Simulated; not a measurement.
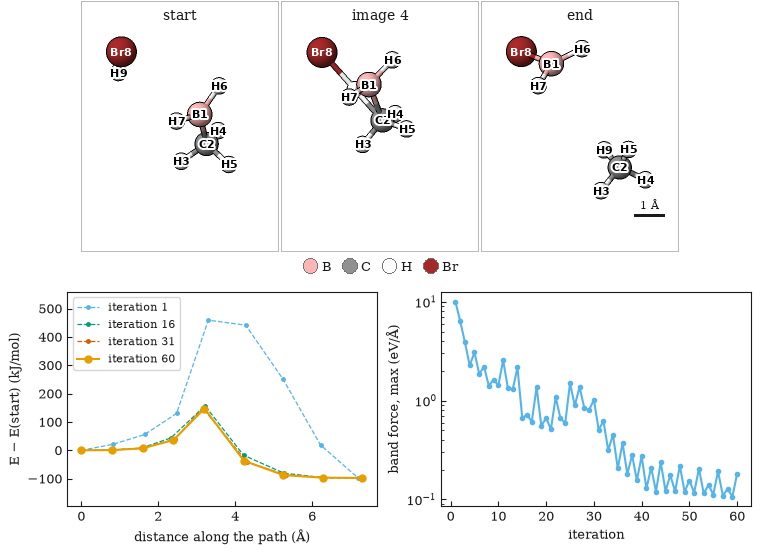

A nudged-elastic-band calculation for CH$_{6}$BBr, made up at the start of CH5B and HBr. Images are numbered from 0 (start) to 8 (end). The plot follows the band through its iterations. Style: ball-and-stick. Shown from a free direction.

These are results of RHF/def2-mTZVP, not measurements. Set-up: 7 movable images; climbing image; force threshold 0.05 eV/Å; iteration limit 60; optimiser L-BFGS; starting path through a guess of the saddle point.

Q: Judge this run.

A: The result isn't final. The band hadn't converged when the run stopped after 60 iterations. The largest component of the band force went from 10 to 0.18 eV/Å. The barrier read from it is provisional, though the highest image hardly moved in the last two iterations. The first iteration put the highest image at 459.3 kJ/mol. Forward barrier 147.4 kJ/mol, backward barrier 244.7 kJ/mol, with image 4 at the top; the reaction energy is −97.3 kJ/mol.

Limits of the set-up: the start holds two separate molecules, 3.9 Å apart at their closest, whose relative position is a soft coordinate and is computed without a dispersion correction; Hartree-Fock leaves out electron correlation.

The run took 10 min on 1 thread of Arm Neoverse V2, on a shared host, peak memory 0.17 GiB.
